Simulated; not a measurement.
# Single-point calculation, with input and output: GaN

- system: GaN (slab, 4 atoms in the cell)
- method: DFT, PBE, dispersion d3bj, plane waves, PAW, PAW set soft_1, no spin polarisation

Figures and captions count atoms from 1; the log counts them from 0 in places.

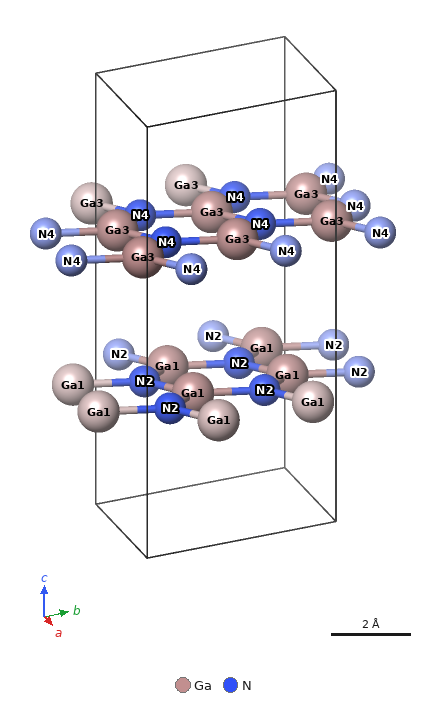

Fig. 1: The structure as given in the input (ball-and-stick view of the 2 × 2 repeat of the cell, with the vacuum cut short, seen slightly off an axis; neighbours outside the cell are drawn fainter; atoms are numbered from 1 in the order of the input). Near neighbours in the crystal (not all of them lie inside the picture): Ga has 3 N at 1.85 Å; N has 3 Ga at 1.85 Å.

## Summary

- outcome: converged
- electrons treated: 36
- free energy: −8334.8889 eV
- Fermi energy: −0.026 eV
- gap on the k-point mesh: 1.79 eV
- largest force (length of the vector): 0.060 eV/Å
- hardware: 1 thread of Arm Neoverse V1, 24 GiB of memory available, shared host
- wall time: 20 s
- peak memory: 0.37 GiB

## Remarks

Settings chosen away from the usual ones: scf.initial_density.chi_scale set to 0.3; scf.mixing.preconditioner set to local_kerker.

## The input
```yaml
crystal:
  lattice:
    - [3.2065728721, 0.0, 0.0]
    - [-1.603286436, 2.7769735663, 0.0]
    - [0.0, 0.0, 17.5]
  atoms:
    - { symbol: Ga, position: [0.3333333333, 0.6666666667, 0.2571428571] }
    - { symbol: "N", position: [0.6666666667, 0.3333333333, 0.2571428571] }
    - { symbol: Ga, position: [0.8333333333, 1.0, 0.4971428571] }
    - { symbol: "N", position: [0.5, 1.3333333333, 0.4971428571] }
basis:
  ecutwfc: 420
kpoints:
  mp_grid: { grid: [9, 9, 1] }
hamiltonian:
  xc: pbe
  pseudopotentials: { kind: paw, paw: { folder: soft_1 } }
  dispersion: d3bj
scf:
  occupations: { method: gaussian, width: 0.05 }
  initial_density: { chi_scale: 0.3 }
  mixing: { preconditioner: local_kerker }
output:
  forces: true
  eigenvalues: true
efield:
  axis: 3
  dipole_correction: true
  ramp_width: 0.04
```

Command:
```bash
dft run input.yaml --threads 1 --pin off --max-ram 3072MiB --backend cpu --events-out ev --progress --plain --runs-dir out
```

## Log
```
Engine: dft, aarch64-unknown-linux-gnu
Pseudopotentials: kind: paw
Pseudopotential: Ga, paw, valence charge 13, recommended cutoff 420 eV (normal), [file]
Pseudopotential: N, paw, valence charge 5, recommended cutoff 420 eV (normal), [file]
Functional definition: PBE
  parameter kappa = 0.804
  parameter beta = 0.06672455060314922
  exchange = pbe_x(kappa = kappa, mu = beta*pi^2/3)
  correlation = pbe_c(beta = beta)
Crystal: 4 atoms, lattice volume = 155.830 Å³
Basis set: ecut = 420 eV, 3119 PW (Γ), exchange–correlation on 48×48×240 points (8 copies of the dense FFT grid, shifted against one another)
Bands: 22, of which v1, the nominal top of the filled ones, is band 18 counted from 1 (17 counted from 0)
Symmetry: 1 space group operations
k-points: 41 of 81 (time reversal used)
Non-local potential: Ga, projectors of the file, l = 0: 2, l = 1: 2, l = 2: 3, l = 3: 1
Non-local potential: N, projectors of the file, l = 0: 2, l = 1: 2, l = 2: 1
PAW form: soft (Blöchl's): semilocal exchange-correlation on the pseudo side does not see the compensation charge
PAW one-centre angular grid: Ga, 590 points (default); XC on 64 Gauss nodes
PAW one-centre angular grid: N, 110 points (default); XC on 64 Gauss nodes
Initial density: superposition of atomic densities (chi_scale 0.3, normalization cell, long waves kept (reshape's long-wave potential 0.22 eV rms))
Initial wavefunctions: pseudopotential atomic-orbital guess
Functional: x = pbe(κ = 0.804, μ = 0.2195149727645171), c = pbe(β = 0.06672455060314922)
SCF iter   1: F=—  HF=-8337.506790 eV  |F-HF|=—  |Δ(HF+E_count)|=         —  Δρ=7.63e-2  dr2=6.25e0  ethr=3.10e-3  p=-0.000 e·Å  D=-4.11e-4 V/Å  ΔV_dip=0.01 eV  dr2_dipole=4.41e-7  V_vac-E_F(+/−)=5.85/5.84 eV  ⟨swp⟩=6.4  Hψ=4287  notcnv=0
efield: sawtooth ramp at fractional position 0.8571 (placed from the atoms, in the widest stretch of the axis that holds none; the zero of the levels goes with the place), width 0.0400; the density the first Hamiltonian is built on has a dipole p = -0.000 e·Å; the dipole correction subtracts the counter field D = -4.11e-4 V/Å, which shifts the + side's vacuum level by +0.01 eV against the − side's; the planar-averaged density in the ramp window peaks in size at 3.7e-5 e/Å³
SCF iter   2: F=—  HF=-8335.629589 eV  |F-HF|=—  |Δ(HF+E_count)|=    1.88e0  Δρ=2.70e-2  dr2=1.21e0  ethr=3.10e-3  p=-0.000 e·Å  D=-5.63e-5 V/Å  ΔV_dip=0.00 eV  dr2_dipole=1.96e-8  V_vac-E_F(+/−)=7.12/7.14 eV  ⟨swp⟩=3.0  Hψ=2282  notcnv=0  κ⁻¹=1.0e0(r=1)
SCF iter   3: F=—  HF=-8335.151435 eV  |F-HF|=—  |Δ(HF+E_count)|=   4.78e-1  Δρ=1.39e-2  dr2=5.73e-1  ethr=3.10e-3  p=-0.000 e·Å  D=-4.16e-4 V/Å  ΔV_dip=0.01 eV  dr2_dipole=2.47e-7  V_vac-E_F(+/−)=7.67/7.70 eV  ⟨swp⟩=3.0  Hψ=1756  notcnv=0  κ⁻¹=6.5e-2(r=2)
SCF iter   4: F=—  HF=-8334.949124 eV  |F-HF|=—  |Δ(HF+E_count)|=   2.02e-1  Δρ=6.21e-3  dr2=1.57e-1  ethr=1.59e-3  p=-0.000 e·Å  D=-8.68e-5 V/Å  ΔV_dip=0.00 eV  dr2_dipole=2.96e-9  V_vac-E_F(+/−)=7.11/7.16 eV  ⟨swp⟩=2.7  Hψ=1736  notcnv=0  κ⁻¹=1.3e-2(r=3)
SCF iter   5: F=—  HF=-8334.906674 eV  |F-HF|=—  |Δ(HF+E_count)|=   4.25e-2  Δρ=2.30e-3  dr2=4.43e-2  ethr=4.37e-4  p=-0.000 e·Å  D=-2.99e-4 V/Å  ΔV_dip=0.01 eV  dr2_dipole=1.42e-7  V_vac-E_F(+/−)=5.68/5.70 eV  ⟨swp⟩=2.3  Hψ=1439  notcnv=0  κ⁻¹=1.8e-3(r=4)
SCF iter   6: F=—  HF=-8334.891936 eV  |F-HF|=—  |Δ(HF+E_count)|=   1.47e-2  Δρ=3.03e-3  dr2=1.14e-2  ethr=1.23e-4  p=0.000 e·Å  D=2.82e-4 V/Å  ΔV_dip=-0.00 eV  dr2_dipole=3.06e-7  V_vac-E_F(+/−)=4.51/4.52 eV  ⟨swp⟩=3.5  Hψ=2008  notcnv=0  κ⁻¹=3.0e-4(r=5)
SCF iter   7: F=—  HF=-8334.889325 eV  |F-HF|=—  |Δ(HF+E_count)|=   2.61e-3  Δρ=1.51e-3  dr2=1.64e-3  ethr=3.17e-5  p=-0.000 e·Å  D=-1.95e-4 V/Å  ΔV_dip=0.00 eV  dr2_dipole=9.86e-8  V_vac-E_F(+/−)=4.34/4.34 eV  ⟨swp⟩=2.6  Hψ=1933  notcnv=0  κ⁻¹=3.2e-5(r=6)
SCF iter   8: F=—  HF=-8334.888941 eV  |F-HF|=—  |Δ(HF+E_count)|=   3.85e-4  Δρ=1.44e-4  dr2=3.09e-5  ethr=4.55e-6  p=0.000 e·Å  D=9.50e-5 V/Å  ΔV_dip=-0.00 eV  dr2_dipole=3.30e-8  V_vac-E_F(+/−)=4.30/4.30 eV  ⟨swp⟩=2.4  Hψ=1685  notcnv=0  κ⁻¹=6.3e-7(r=7)
SCF iter   9: F=—  HF=-8334.888912 eV  |F-HF|=—  |Δ(HF+E_count)|=   2.87e-5  Δρ=4.37e-5  dr2=2.04e-6  ethr=8.58e-8  p=-0.000 e·Å  D=-2.71e-5 V/Å  ΔV_dip=0.00 eV  dr2_dipole=1.08e-9  V_vac-E_F(+/−)=4.31/4.31 eV  ⟨swp⟩=2.1  Hψ=1633  notcnv=0  κ⁻¹=1.3e-7(r=8)
SCF iter  10: F=—  HF=-8334.888919 eV  |F-HF|=—  |Δ(HF+E_count)|=   6.78e-6  Δρ=2.40e-5  dr2=5.38e-7  ethr=5.66e-9  p=0.000 e·Å  D=3.87e-5 V/Å  ΔV_dip=-0.00 eV  dr2_dipole=6.56e-9  V_vac-E_F(+/−)=4.31/4.31 eV  ⟨swp⟩=2.0  Hψ=1664  notcnv=0  κ⁻¹=2.0e-7(r=8)
SCF iter  11: F=—  HF=-8334.888919 eV  |F-HF|=—  |Δ(HF+E_count)|=   1.74e-8  Δρ=1.33e-5  dr2=1.47e-7  ethr=1.49e-9  p=-0.000 e·Å  D=-1.27e-5 V/Å  ΔV_dip=0.00 eV  dr2_dipole=1.12e-10  V_vac-E_F(+/−)=4.31/4.31 eV  ⟨swp⟩=2.1  Hψ=1101  notcnv=0  κ⁻¹=1.1e-7(r=8)
SCF iter  12: F=-8334.888919 eV  HF=-8334.888919 eV  |F-HF|=1.50e-8  |Δ(HF+E_count)|=   9.76e-9  Δρ=5.19e-6  dr2=2.26e-8  ethr=2.78e-10  p=-0.000 e·Å  D=-6.75e-7 V/Å  ΔV_dip=0.00 eV  dr2_dipole=9.67e-11  V_vac-E_F(+/−)=4.31/4.31 eV  ⟨swp⟩=5.2  Hψ=4053  notcnv=0
SCF 1 converged in 12 iterations: F = -8334.888919 eV  dr2 = 2.26e-8
  greatest PAW one-centre occupation: 0.996 electrons in one spin orbital (limit 2), on the Ga atom at site 2 (counted from 0), in its partial waves of l = 2
```

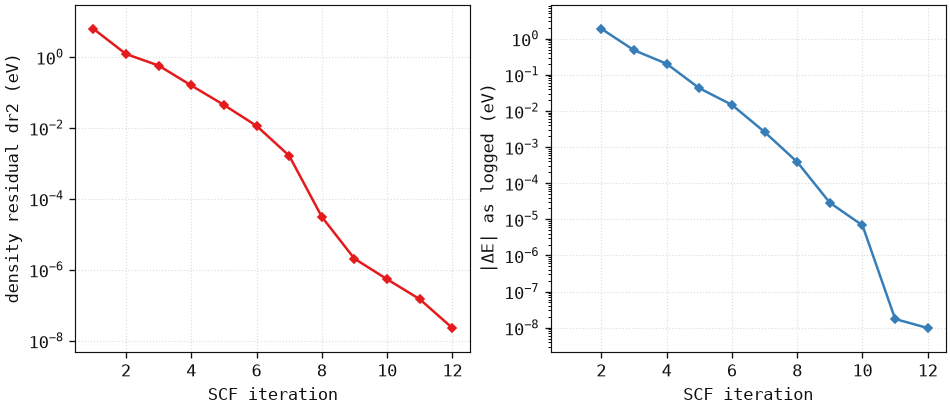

Fig. 2: Convergence of the self-consistent field: density residual dr2 and size of the energy change against the SCF iteration. The residual falls at every step.

```
SCF converged after 12 iterations
Stability not checked: this state was not tested for a lower state beside it, because the mixer in use, unlike msr1, does not test its closes by its own steps (another_mixer; see scf.mixing.algorithm and scf.lower_state_search)
Free energy (F): -8334.888919 eV
Harris-Foulkes:  -8334.888919 eV  (|F-HF|=1.50e-8)
Internal energy: -8334.888919 eV  (E = F + TS)
E sigma→0 (E₀):  -8334.888919 eV
Fermi energy:    -0.025533 eV
Dipole field:    D = -0.000016 V/Å  (p = -0.000013 e·Å, saw-weighted, corrected)
Work function:   Φ+ = 4.3093 eV   Φ− = 4.3090 eV
Levels:          The Fermi level and band energies are counted from a zero that moves with the ramp; work functions are not
--- Per-component energies (eV) ---
  E_band       = -384.424106
  E_kinetic    = 476.896916
  E_local      = -17046.112208  (includes V_loc(G=0)·N_el)
  E_nonlocal   = -111.932777
  E_hartree    = 8709.772548
  E_xc         = -242.573674
  E_vxc        = -258.673533  (∫ρ·V_xc dr)
  E_paw        = -4244.643412  (= ΣΔE_a)
  E_vpaw       = -864.161365  (= ΣTr[D̂ρ^β])
  E_aug_tail   = 0.001321  (compensation charges beyond the density's cutoff)
  E_efield     = 0.000000  (sawtooth field / dipole correction)
  E_vefield    = 0.000000  (∫n·V_field dr)
  E_ewald      = 4124.167653
  E_disp       = -0.465284  (pairwise vdW)
  E_smearing   = -0.000000  (= −TS)
  E_closure    = -0.000000  (closes the sum)
  Σ components = -8334.888919   (vs F -8334.888919, Δ=0.00e0)
--- Forces (eV/Å), atoms counted from 1 ---
  atom   1  Ga    -0.00197877    -0.00323380     0.05940719
  atom   2  N      0.01579219    -0.00135865    -0.00177611
  atom   3  Ga     0.00197885     0.00323369    -0.05931871
  atom   4  N     -0.01579212     0.00135860     0.00174452
  max |Σ_I F_I| component: 5.69e-5 eV/Å
--- Band table (eV; the first three rows and the last of 41) ---
  k-point 0: bands = ["-16.3069", "-16.2939", "-14.4045", "-14.4045", "-14.4044", "-14.4043", "-14.1519", "-14.1514", "-14.1513", "-14.1512", "-13.4837", "-13.4488", "-3.8821", "-3.3215", "-1.3033", "-1.3001", "-1.2975", "-1.2951", "0.8714", "1.6552", "3.7870", "4.1759"]
  k-point 1: bands = ["-16.2149", "-16.2029", "-14.4089", "-14.4086", "-14.3701", "-14.3700", "-14.1665", "-14.1662", "-14.1537", "-14.1535", "-13.4165", "-13.3825", "-3.6827", "-3.1387", "-2.3306", "-2.2699", "-1.5472", "-1.5422", "1.6041", "2.3655", "3.9737", "4.4616"]
  k-point 2: bands = ["-15.9964", "-15.9869", "-14.4017", "-14.4013", "-14.2808", "-14.2808", "-14.2036", "-14.2027", "-14.1592", "-14.1589", "-13.1971", "-13.1660", "-4.1095", "-4.0414", "-3.1022", "-2.6087", "-2.1177", "-2.1110", "2.6409", "3.3650", "4.2576", "5.0949"]
  k-point 40: bands = ["-15.6988", "-15.6931", "-14.3549", "-14.3534", "-14.2578", "-14.2570", "-14.1746", "-14.1740", "-14.1249", "-14.1248", "-12.4842", "-12.4647", "-6.4344", "-6.3883", "-3.4418", "-3.4176", "-1.8082", "-1.4805", "3.7250", "4.2662", "4.4545", "5.1734"]
```

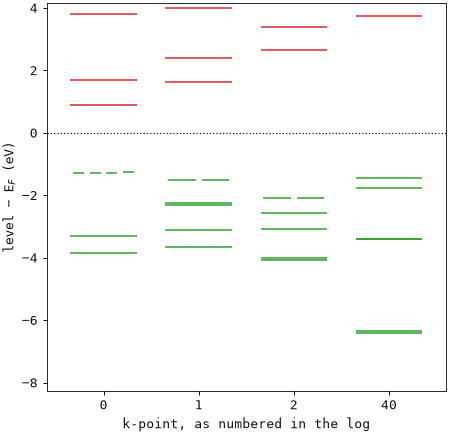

Fig. 3: Kohn–Sham levels near the Fermi level (dotted) at the few k-points that the log prints; levels within 0.02 eV of each other stand side by side. Among these points the highest filled and lowest empty levels are 2.17 eV apart; the gap on the full mesh, 1.79 eV, has an edge at a point that isn't printed.
